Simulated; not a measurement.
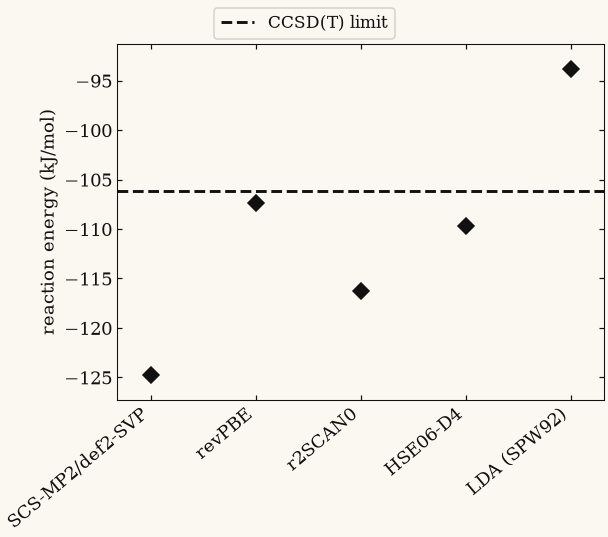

Electronic reaction energy of C₂H₅ClFIn (C[CH2][In]([F])[Cl]) + HCl (Cl) → InCl₂F ([F][In]([Cl])[Cl]) + C₂H₆ (CC) (SMILES in brackets) at several levels (functionals in def2-TZVPP unless a basis is named), isolated molecules at PBE0-D4 triple-zeta geometries, minima by their frequencies, no zero-point or thermal terms. The line is frozen-core CCSD(T) at the basis limit (MP2 extrapolated from triple and quadruple zeta, plus CCSD(T) less MP2 in a smaller set). No dispersion term is added to revPBE and r2SCAN0. The distance of SCS-MP2/def2-SVP to the limit includes basis error. Core potentials past Kr.

What do zero-point energy and temperature add?

Zero-point change 11.1 kJ/mol; at 298.15 K and 1 bar the CCSD(T) limit plus thermal terms gives an enthalpy of reaction of −98.0 and a free energy of −93.2 kJ/mol (harmonic PBE0-D4 modes, ideal gas).

Which level comes closest to the line (CCSD(T) limit), and which misses most?

Closest revPBE (−107.4 kJ/mol), against −106.1 kJ/mol; farthest SCS-MP2/def2-SVP (−124.8 kJ/mol).

Caveats: outer-core shells are correlated without core-valence functions, which makes the correlated values less sure; spin-orbit coupling is left out, and with In it can shift these values; one conformer of each flexible molecule.
